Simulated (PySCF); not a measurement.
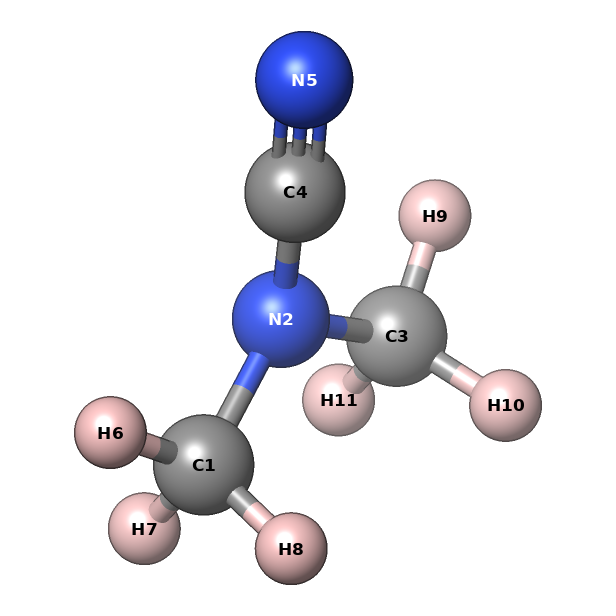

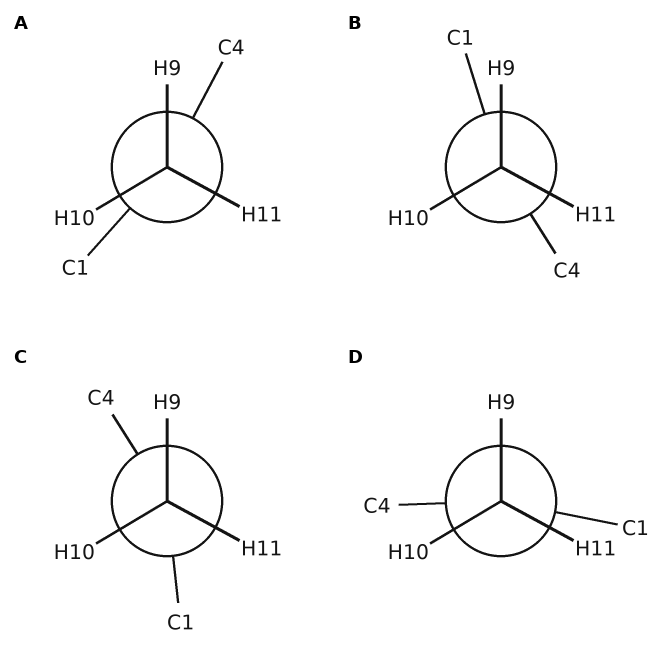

Depth is shown by fading: the farther an atom, the more it takes the colour of the background. Bonds that would overlap in a projection are set slightly apart. The computed structure is the end point of a PBE0-D3(BJ)/def2-SVP optimisation. No frequency run is at hand to confirm it as a minimum.

> Which Newman projection shows the view along C3–N2, with C3 in front?

C. The torsion angle H9–C3–N2–C1 is 174°, antiperiplanar (anti).

Time and hardware: the PBE0-D3(BJ)/def2-SVP geometry optimisation behind this (11 atoms in its input) took 28 s of wall time on one thread (processor not recorded).
